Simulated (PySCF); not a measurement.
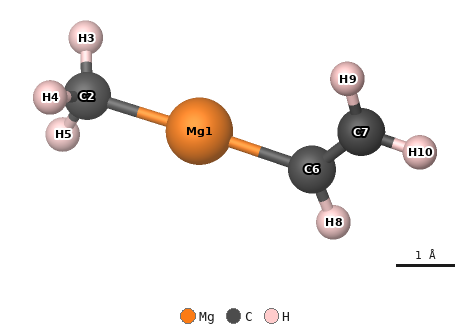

**Figure 1.** The input geometry (ball-and-stick view, seen at a tilt; atoms are numbered from 1 in the order of the input). Sticks mark near contacts. Bond lengths as drawn: C–C 1.33 Å, C–H 1.09 Å and C–Mg 2.10 Å.

C3H6Mg: single-point calculation

C3H6Mg (MgMe(vinyl)), SMILES C=[CH][Mg][CH3], computed with NEVPT2/def2-SVP, RHF (PySCF 2.14.0).

The geometry comes from this level: GFN1-xTB.

### Input (run.py)
```python
import numpy
from pyscf import gto, scf, mp, mcscf, mrpt

mol = gto.Mole()
mol.atom = 'mol.xyz'
mol.verbose = 3
mol.max_memory = 1860
mol.spin = 0
mol.basis = 'def2-svp'
mol.charge = 0
mol.build()

mf = scf.RHF(mol)
mf.conv_tol = 1e-10
mf.kernel()
if not mf.converged:
    mf = mf.newton().run(mf.mo_coeff, mf.mo_occ)

pt = mp.MP2(scf.addons.convert_to_uhf(mf)).run()
noons, natorbs = mcscf.addons.make_natural_orbitals(pt)
print('natural occupations', numpy.round(noons[:40], 4))
cas = mcscf.CASSCF(mf, 6, 6)
cas.fix_spin_(ss=0.0)
cas.natorb = True
cas.kernel(natorbs)
e_pt2 = mrpt.NEVPT(cas).kernel()
e_final = cas.e_tot + e_pt2
print(f'total energy: {e_final:.8f} hartree')
```

### File mol.xyz
```
10
C3H6Mg
Mg    -0.044810    -0.278040     0.442390
C     -0.084850    -0.308010     2.537360
H     -0.753580     0.454770     2.939260
H      0.905470    -0.148940     2.967000
H     -0.445040    -1.282770     2.872580
C     -0.072390    -0.327030    -1.656370
C      0.192660     0.733070    -2.407760
H     -0.317860    -1.246690    -2.195850
H      0.451130     1.707540    -1.999490
H      0.169260     0.696120    -3.499120
```

Machine: 1 thread of Arm Neoverse V1, 24 GiB of memory available, shared host.

Command:
```bash
OMP_NUM_THREADS=1 python run.py
```

### What the program printed
```
converged SCF energy = -316.49598260308
E(UMP2) = -316.961144765841  E_corr = -0.465162162761298
E(SCS-UMP2) = -316.963328046675  E_corr = -0.467345443594583
natural occupations [2.     1.9998 1.9998 1.9998 1.9996 1.9992 1.9992 1.9991 1.9826 1.9807
 1.9732 1.9698 1.9671 1.967  1.9643 1.9618 1.956  1.9358 0.0461 0.0291
 0.0201 0.0178 0.0176 0.0176 0.0169 0.0154 0.0142 0.0135 0.0132 0.0109
 0.0098 0.0097 0.0096 0.0076 0.007  0.006  0.0059 0.0055 0.0051 0.0038]
CASSCF energy = -316.567966617954
CASCI E = -316.567966617954  E(CI) = -9.74034099882476  S^2 = 0.0000000
Sr    (-1)',   E = -0.01670397432822
Si    (+1)',   E = -0.00108809632501
Sijrs (0)  ,   E = -0.24253313858208
Sijr  (+1) ,   E = -0.01034640699597
Srsi  (-1) ,   E = -0.04919995540052
Srs   (-2) ,   E = -0.03306007255412
Sij   (+2) ,   E = -0.00107931897430
Sir   (0)' ,   E = -0.03246029434623
Nevpt2 Energy = -0.386471257506462
total energy: -316.95443788 hartree
```

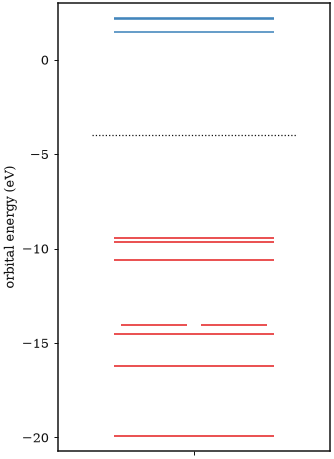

**Figure 2.** Orbital energies near the frontier (SCF reference); the dotted line parts filled from empty levels, and levels within 0.02 eV of each other stand side by side. Highest filled −9.44 eV, lowest empty 1.49 eV, 10.93 eV apart.

### Results in brief

| quantity | value |
| --- | --- |
| outcome | converged |
| total energy | −316.954438 hartree |
| SCF energy | −316.495983 hartree |
| correlation energy | −0.458455 hartree |
| basis functions | 90 |
| HOMO of the SCF reference | −9.44 eV |
| LUMO of the SCF reference | 1.49 eV |
| wall time | 41 s |
| peak memory | 0.29 GiB |
